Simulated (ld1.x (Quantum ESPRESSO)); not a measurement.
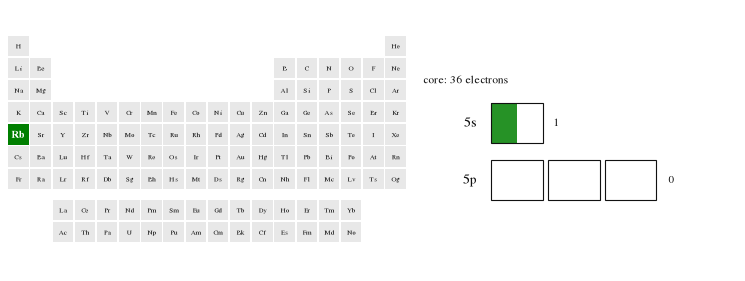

**Figure 1.** Left, the place of rubidium in the periodic table; right, the valence shells of the reference configuration: a box for each of the 2l + 1 orbitals, shaded by the share of the shell that is filled, with the electron count at the right.

**Rb: pseudopotential generation**

Rubidium (Rb, Z = 37), core [Kr], reference valence 5s1 5p0, valence charge 1. Computed at this level: TM potential, PBE, scalar-relativistic, made with ld1.x (Quantum ESPRESSO) 7.5.

## The input
```
 &input
   title='Rb', zed=37., rel=1, dft='PBE', iswitch=3,
   config='[Kr] 4d-2 5s1 5p0',
   nld=3, rlderiv=4.55, eminld=-2.0, emaxld=5.0, deld=0.02
 /
 &inputp
   pseudotype=2, tm=.true., lloc=1,
   nlcc=.true.,
   file_pseudopw='Rb.UPF', file_wfcaegen='ae.wfc', file_wfcncgen='nc.wfc', file_beta='beta', file_chi='chi'
 /
3
5S  1  0   1.00   0.00  4.20  4.20  0.0
4D  3  2  -2.00  -0.05  3.55  3.55  0.0
5P  2  1   0.00   0.00  3.60  3.60  0.0
 &test
   configts(1)='5s1 5p0'
 /
```

## Input of the test run
```
 &input
   title='Rb', zed=37., rel=1, dft='PBE', iswitch=2,
   config='[Kr] 4d-2 5s1 5p0'
 /
 &test
   file_pseudo='Rb.UPF', nconf=3,
   configts(1)='5s1 5p0',
   configts(2)='5s0.5 5p0',
   configts(3)='5s0 5p1'
 /
```

Hardware: 1 CPU thread, shared host.

Command:
```bash
ld1.x < Rb.in > Rb.out
```

## The program's output
```
     Program LD1 v.7.5
     --------------------------- All-electron run ----------------------------

     Rb
     scalar relativistic calculation

     atomic number is 37.00
     dft =PBE   lsd =0 sic =0 latt =0  beta=0.20 tr2=1.0E-14
     Exchange-correlation= PBE
                           (   1   4   3   4   0   0   0)
     mesh =1219 r(mesh) = 100.89517 a.u. xmin = -7.00 dx = 0.01250
     1 Ry =  13.60569312 eV, c = 137.03599908

     n l     nl                  e(Ry)          e(Ha)          e(eV)
     1 0     1S 1( 2.00)     -1104.9653      -552.4827    -15033.8190
     2 0     2S 1( 2.00)      -147.6027       -73.8014     -2008.2376
     2 1     2P 1( 6.00)      -130.8456       -65.4228     -1780.2446
     3 0     3S 1( 2.00)       -21.9027       -10.9513      -298.0010
     3 1     3P 1( 6.00)       -16.5281        -8.2640      -224.8757
     4 0     4S 1( 2.00)        -2.3441        -1.1720       -31.8931
     4 1     4P 1( 6.00)        -1.1733        -0.5867       -15.9639
     3 2     3D 1(10.00)        -7.6412        -3.8206      -103.9637
     5 0     5S 1( 1.00)        -0.1640        -0.0820        -2.2314
     5 1     5P 1( 0.00)        -0.0550        -0.0275        -0.7488

     final scf error:  3.4E-15 reached in  35 iterations

     Etot =   -5962.397269 Ry,   -2981.198635 Ha,  -81122.547526 eV

     Ekin =    6106.474080 Ry,    3053.237040 Ha,   83082.812402 eV
     Encl =  -14369.272565 Ry,   -7184.636283 Ha, -195503.912926 eV
     Eh   =    2501.730071 Ry,    1250.865036 Ha,   34037.771627 eV
     Exc  =    -201.328856 Ry,    -100.664428 Ha,   -2739.218628 eV

     normalization and overlap integrals

     s(1S/1S) =  1.000000  <r> =   0.0403  <r2> =    0.0022  r(max) =   0.0264
     s(2S/2S) =  1.000000  <r> =   0.1778  <r2> =    0.0373  r(max) =   0.1498
     s(2P/2P) =  1.000000  <r> =   0.1551  <r2> =    0.0294  r(max) =   0.1196
     s(3S/3S) =  1.000000  <r> =   0.5106  <r2> =    0.2994  r(max) =   0.4500
     s(3P/3P) =  1.000000  <r> =   0.5188  <r2> =    0.3145  r(max) =   0.4444
     s(4S/4S) =  1.000000  <r> =   1.4556  <r2> =    2.4173  r(max) =   1.2543
     s(4P/4P) =  1.000000  <r> =   1.7265  <r2> =    3.4651  r(max) =   1.4213
     s(3D/3D) =  1.000000  <r> =   0.5253  <r2> =    0.3382  r(max) =   0.3922
     s(5S/5S) =  1.000000  <r> =   5.2464  <r2> =   31.6785  r(max) =   4.3780
     s(5P/5P) =  1.000000  <r> =   7.6044  <r2> =   66.9191  r(max) =   6.2126

     ------------------------ End of All-electron run ------------------------

     --------------------- Generating NC pseudopotential ---------------------

      Generating local pot.: lloc=1, matching radius rcloc =   3.6000

      Computing core charge for nlcc:

       r > 3.33 : true rho core
       r < 3.33 : rho core = a sin(br)/r    a=   0.27  b=   0.83

      Integrated core pseudo-charge :   1.33

      Wfc   5S  rcut= 4.217  Using Troullier-Martins method

      Wfc   4D  rcut= 3.540  Using Troullier-Martins method

     ------------------- End of pseudopotential generation -------------------

     --------------------------- All-electron run ----------------------------

     Rb
     scalar relativistic calculation

     atomic number is 37.00
     dft =PBE   lsd =0 sic =0 latt =0  beta=0.20 tr2=1.0E-14
     Exchange-correlation= PBE
                           (   1   4   3   4   0   0   0)
     mesh =1219 r(mesh) = 100.89517 a.u. xmin = -7.00 dx = 0.01250
     1 Ry =  13.60569312 eV, c = 137.03599908

     n l     nl                  e(Ry)          e(Ha)          e(eV)
     1 0     1S 1( 2.00)     -1104.9653      -552.4827    -15033.8190
     2 0     2S 1( 2.00)      -147.6027       -73.8014     -2008.2376
     2 1     2P 1( 6.00)      -130.8456       -65.4228     -1780.2446
     3 0     3S 1( 2.00)       -21.9027       -10.9513      -298.0010
     3 1     3P 1( 6.00)       -16.5281        -8.2640      -224.8757
     4 0     4S 1( 2.00)        -2.3441        -1.1720       -31.8931
     4 1     4P 1( 6.00)        -1.1733        -0.5867       -15.9639
     3 2     3D 1(10.00)        -7.6412        -3.8206      -103.9637
     5 0     5S 1( 1.00)        -0.1640        -0.0820        -2.2314
     5 1     5P 1( 0.00)        -0.0550        -0.0275        -0.7488

     final scf error:  3.4E-15 reached in  35 iterations

     Etot =   -5962.397269 Ry,   -2981.198635 Ha,  -81122.547526 eV

     Ekin =    6106.474080 Ry,    3053.237040 Ha,   83082.812402 eV
     Encl =  -14369.272565 Ry,   -7184.636283 Ha, -195503.912926 eV
     Eh   =    2501.730071 Ry,    1250.865036 Ha,   34037.771627 eV
     Exc  =    -201.328856 Ry,    -100.664428 Ha,   -2739.218628 eV

     normalization and overlap integrals

     s(1S/1S) =  1.000000  <r> =   0.0403  <r2> =    0.0022  r(max) =   0.0264
     s(2S/2S) =  1.000000  <r> =   0.1778  <r2> =    0.0373  r(max) =   0.1498
     s(2P/2P) =  1.000000  <r> =   0.1551  <r2> =    0.0294  r(max) =   0.1196
     s(3S/3S) =  1.000000  <r> =   0.5106  <r2> =    0.2994  r(max) =   0.4500
     s(3P/3P) =  1.000000  <r> =   0.5188  <r2> =    0.3145  r(max) =   0.4444
     s(4S/4S) =  1.000000  <r> =   1.4556  <r2> =    2.4173  r(max) =   1.2543
     s(4P/4P) =  1.000000  <r> =   1.7265  <r2> =    3.4651  r(max) =   1.4213
     s(3D/3D) =  1.000000  <r> =   0.5253  <r2> =    0.3382  r(max) =   0.3922
     s(5S/5S) =  1.000000  <r> =   5.2464  <r2> =   31.6785  r(max) =   4.3780
     s(5P/5P) =  1.000000  <r> =   7.6044  <r2> =   66.9191  r(max) =   6.2126

     ------------------------ End of All-electron run ------------------------

     Computing logarithmic derivative in   4.57383
     Computing logarithmic derivative in   4.57383
     Computing the partial wave expansion
     R is outside the sphere for l=    0 j= 0.00
       no projector for channel:   1
     R is outside the sphere for l=    2 j= 0.00

     ---------------------- Testing the pseudopotential ----------------------

     Rb
     scalar relativistic calculation

     atomic number is 37.00   valence charge is  1.00
     dft =PBE   lsd =0 sic =0 latt =0  beta=0.20 tr2=1.0E-14
     mesh =1219 r(mesh) = 100.89517 xmin = -7.00 dx = 0.01250

     n l     nl             e AE (Ry)        e PS (Ry)    De AE-PS (Ry)
     1 0     5S   1( 1.00)       -0.16400       -0.16400        0.00000
     2 1     5P   1( 0.00)       -0.05503       -0.05504        0.00001

     eps = 2.5E-16  iter =  3

     Etot =   -5962.397269 Ry,   -2981.198635 Ha,  -81122.547526 eV
     Etotps =    -0.791560 Ry,      -0.395780 Ha,     -10.769716 eV

     Ekin =       0.092334 Ry,       0.046167 Ha,       1.256265 eV
     Encl =      -0.280060 Ry,      -0.140030 Ha,      -3.810416 eV
     Ehrt =       0.171985 Ry,       0.085992 Ha,       2.339973 eV
     Ecxc =      -0.701991 Ry,      -0.350996 Ha,      -9.551076 eV
     (Ecc =      -0.486945 Ry,      -0.243472 Ha,      -6.625221 eV)
     Epseu=      -0.073827 Ry,      -0.036913 Ha,      -1.004462 eV

     ---------------------- End of pseudopotential test ----------------------
```

## Output of the test run (extracts)
```
     ---------------------- Testing the pseudopotential ----------------------

     Rb
     scalar relativistic calculation

     atomic number is 37.00   valence charge is  1.00
     dft =PBE   lsd =0 sic =0 latt =0  beta=0.20 tr2=1.0E-14
     mesh =1219 r(mesh) = 100.89517 xmin = -7.00 dx = 0.01250

     n l     nl             e AE (Ry)        e PS (Ry)    De AE-PS (Ry)
     1 0     5S   1( 1.00)       -0.16400       -0.16400        0.00000
     2 1     5P   1( 0.00)       -0.05503       -0.05504        0.00001

     eps = 2.6E-17  iter =  3

     Etot =   -5962.397269 Ry,   -2981.198635 Ha,  -81122.547526 eV
     Etotps =    -0.791560 Ry,      -0.395780 Ha,     -10.769716 eV

     Ekin =       0.092334 Ry,       0.046167 Ha,       1.256265 eV
     Encl =      -0.280060 Ry,      -0.140030 Ha,      -3.810416 eV
     Ehrt =       0.171985 Ry,       0.085992 Ha,       2.339974 eV
     Ecxc =      -0.701991 Ry,      -0.350996 Ha,      -9.551076 eV
     (Ecc =      -0.486945 Ry,      -0.243472 Ha,      -6.625221 eV)
     Epseu=      -0.073827 Ry,      -0.036913 Ha,      -1.004462 eV

     ---------------------- End of pseudopotential test ----------------------

     ---------------------- Testing the pseudopotential ----------------------

     Rb
     scalar relativistic calculation

     atomic number is 37.00   valence charge is  1.00
     dft =PBE   lsd =0 sic =0 latt =0  beta=0.20 tr2=1.0E-14
     mesh =1219 r(mesh) = 100.89517 xmin = -7.00 dx = 0.01250

     n l     nl             e AE (Ry)        e PS (Ry)    De AE-PS (Ry)
     1 0     5S   1( 0.50)       -0.30291       -0.30247       -0.00045
     2 1     5P   1( 0.00)       -0.16522       -0.16575        0.00053

     eps = 2.1E-15  iter =  4

     Etot =   -5962.281266 Ry,   -2981.140633 Ha,  -81120.969215 eV
     Etotps =    -0.675616 Ry,      -0.337808 Ha,      -9.192218 eV
     dEtot_ae =       0.116004 Ry
     dEtot_ps =       0.115944 Ry,   Delta E=       0.000060 Ry

     Ekin =       0.057604 Ry,       0.028802 Ha,       0.783738 eV
     Encl =      -0.133247 Ry,      -0.066624 Ha,      -1.812919 eV
     Ehrt =       0.046949 Ry,       0.023475 Ha,       0.638777 eV
     Ecxc =      -0.598126 Ry,      -0.299063 Ha,      -8.137914 eV
     (Ecc =      -0.486945 Ry,      -0.243472 Ha,      -6.625221 eV)
     Epseu=      -0.048796 Ry,      -0.024398 Ha,      -0.663901 eV

     ---------------------- End of pseudopotential test ----------------------

     ---------------------- Testing the pseudopotential ----------------------

     Rb
     scalar relativistic calculation

     atomic number is 37.00   valence charge is  1.00
     dft =PBE   lsd =0 sic =0 latt =0  beta=0.20 tr2=1.0E-14
     mesh =1219 r(mesh) = 100.89517 xmin = -7.00 dx = 0.01250

     n l     nl             e AE (Ry)        e PS (Ry)    De AE-PS (Ry)
     1 0     5S   1( 0.00)       -0.21400       -0.21180       -0.00221
     2 1     5P   1( 1.00)       -0.09887       -0.09851       -0.00036

     eps = 3.8E-16  iter =  9

     Etot =   -5962.285541 Ry,   -2981.142770 Ha,  -81121.027377 eV
     Etotps =    -0.680495 Ry,      -0.340247 Ha,      -9.258605 eV
     dEtot_ae =       0.111729 Ry
     dEtot_ps =       0.111065 Ry,   Delta E=       0.000664 Ry

     Ekin =       0.124696 Ry,       0.062348 Ha,       1.696574 eV
     Encl =      -0.299162 Ry,      -0.149581 Ha,      -4.070307 eV
     Ehrt =       0.124981 Ry,       0.062490 Ha,       1.700448 eV
     Ecxc =      -0.631009 Ry,      -0.315505 Ha,      -8.585319 eV
     (Ecc =      -0.486945 Ry,      -0.243472 Ha,      -6.625221 eV)

     ---------------------- End of pseudopotential test ----------------------
```

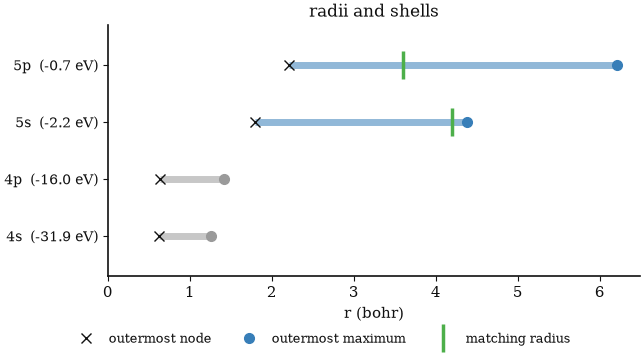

**Figure 2.** Outer shells of the all-electron reference atom: each bar runs from the outermost node (or the nucleus) to the outermost maximum of u(r); the tick is the radius chosen for the pseudo-wave. Shells without a tick have no pseudo-wave of their own. Levels, nodes and maxima are from ld1.x, scalar-relativistic.

- Radii against the shells: 5s: 4.20 bohr, between node and maximum; 5p: 3.60 bohr, between node and maximum.

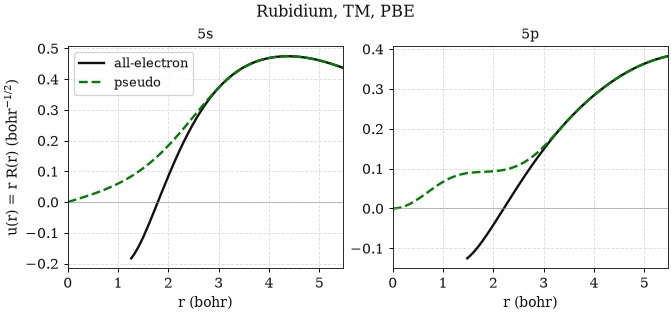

**Figure 3.** All-electron valence functions (solid) with their pseudo partners (dashed). The innermost oscillations of some all-electron curves aren't drawn. Reference configuration 5s1 5p0.

- Matching radii: 5s at 4.20 bohr; 5p at 3.60 bohr. The curves merge smoothly, so the plot gives these only roughly.
- Nodes of the pseudo-waves: 5s has no node; 5p has no node.
- Cutoffs needed: 6 Ry or less (loose) and 6 Ry or less (tight), as the cutoffs, on a coarse ladder, from which the occupation-weighted sum of valence levels, in a spherical-Bessel basis at the reference potential, stays within 10 and 1 mRy of its value at 400 Ry. The potential isn't sound: its ghost test gives ghost state below the valence levels: s at -35.8 eV.

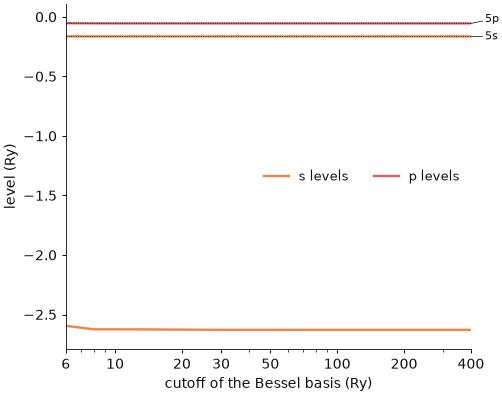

**Figure 4.** The pseudo-atom Hamiltonian at the reference potential is diagonalised in spherical Bessel functions (20 bohr box) up to the cutoff. Curves: the lowest levels of each channel that holds a bound state. Dotted lines: the all-electron valence levels.

- Ghost states: ghost state below the valence levels: s at -35.8 eV. A ghost is a state of the pseudo-atom that lies below a valence level of its channel, or is bound in a channel without one, and matches no all-electron valence level; bound levels above the valence ones can be real empty states. In Ry: s -2.63.
- All-electron valence levels: 5s: -0.16 Ry; 5p: -0.06 Ry.
- Onset of the ghost: the lowest s curve lies clearly below the lowest valence level of its channel already at the lowest cutoff, 6 Ry, and ends at -2.63 Ry.

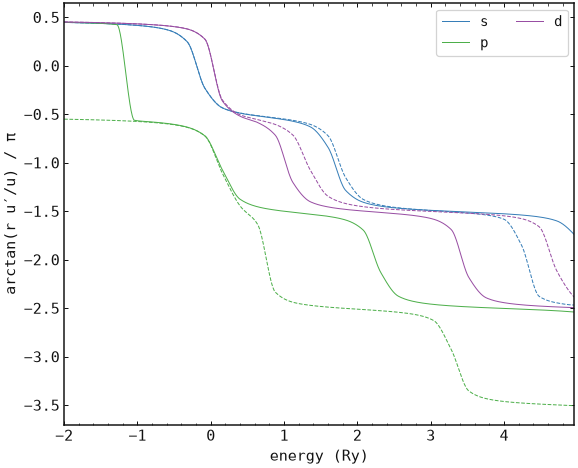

**Figure 5.** Unwrapped phase arctan(r u′/u) in units of π against energy, all-electron (solid) and pseudo (dashed); the pseudo phase is matched to the all-electron one at the reference energy. Here u = r R(r). A near-vertical step is a level narrower than the spacing of the points behind the curves.

- Range over which the phases agree within 0.05 rad: s: up to about 1.2 Ry; p: between about -1.1 and 0.1 Ry; d: up to about 0.4 Ry.
- Ghost states: Going away from the reference energies, the phases part by more than π/2 in: s at about 4.3 Ry (above its reference energy, pseudo phase lower); p at about 0.8 Ry (above its reference energy, pseudo phase lower); p at about -1.2 Ry (below its reference energy, pseudo phase lower, at the 4p core level, which only the all-electron atom has); d at about 3.4 Ry (above its reference energy, pseudo phase higher). Such a step is either a state that only one of the two atoms has or an ordinary level shifted in energy. The separate test gives: ghost state below the valence levels: s at -35.8 eV. The bound ghosts lie below the range of the plot.

## Results in brief

- outcome: generated, with a ghost state
- cutoffs needed: 6 Ry or less and 6 Ry or less (the cutoffs, on a coarse ladder, from which the occupation-weighted sum of valence levels, in a spherical-Bessel basis at the reference potential, stays within 10 and 1 mRy of its value at 400 Ry); ghost states and empty shells don't enter this sum
- ghost test: ghost state below the valence levels: s at -35.8 eV (spherical-Bessel basis up to 400 Ry, 20 bohr box)
- largest excitation error: +9.0 meV (all-electron minus pseudo) for 5s0 5p1, out of 2 test configurations
- range over which the phases arctan(r u′/u) at the test radius agree within 0.05 rad (a looser test near the poles than one of phase shifts): s: up to about 1.2 Ry; p: between about -1.1 and 0.1 Ry; d: up to about 0.4 Ry
- wall time: 1.8 s

## Notes

The potential has a bound ghost state, so it can't be used as it stands.
